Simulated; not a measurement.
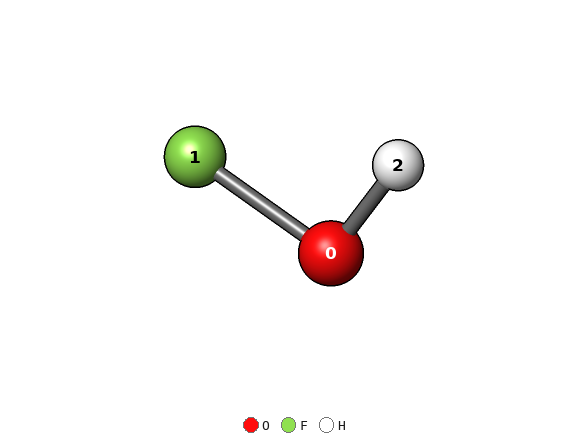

The structure as it stands in the input. Atoms are numbered from 0, in the order of the input.

Input file:

```yaml
crystal:
  periodic: [false, false, false]
  atoms:
    - {symbol: O, position_ang: [0.430617, -0.210325, 0.216347]}
    - {symbol: F, position_ang: [-0.221954, 1.014618, -0.011006]}
    - {symbol: H, position_ang: [-0.208662, -0.804293, -0.205340]}
basis:
  gaussian: {orbitals: def2-SVP}
hamiltonian: {xc: {name: revPBE}}
md: {timestep: 1 fs, n_steps: 30, ensemble: nvt_nose_hoover, temperature: 1000, initial_velocities: maxwell_boltzmann, seed: 339}
```

Command:

```sh
dft run in.yaml --threads 2 --pin off --events-out ev --progress --plain --max-ram 32768MiB --backend cpu
```

What the program printed (its end):

```
mean field -4771.18995575 eV, -175.3379968450 hartree, gradient 8.7e-5 eV, S^2 0.000000; 1 other end points of the search recorded, 0 dependent functions left out
the calculation of the forces begins
reference -4771.18996996 eV, -175.3379973673 hartree; 9, 9 occupied and 24, 24 virtual orbitals, 349 factors
md step    30: t =    30.00 fs  T =   338.8 K  F+E_penalty+E_count = -4771.18995575 eV  E_kin = 0.043790 eV  conserved = -4771.14913434 eV  (24 SCF iters)
Total energy: -4771.18996996 eV, -175.3379973673 hartree
Atom 0 at     0.448648    -0.229645     0.224240 Å, force    -2.241326    -1.440190    -1.407210 eV/Å
Atom 1 at    -0.232664     1.032053    -0.015033 Å, force     0.148320     0.108475     0.094583 eV/Å
Atom 2 at    -0.292997    -0.826252    -0.254715 Å, force     2.093006     1.331716     1.312627 eV/Å
Dipole moment:    -0.195183    -0.330501    -0.145291 e Å
```

The run converged.

Run time: the calculation behind this (3 atoms in its input) took 5.5 s of wall time on 2 threads of AMD EPYC 7R13. The host was shared with other jobs. The program was a development build.
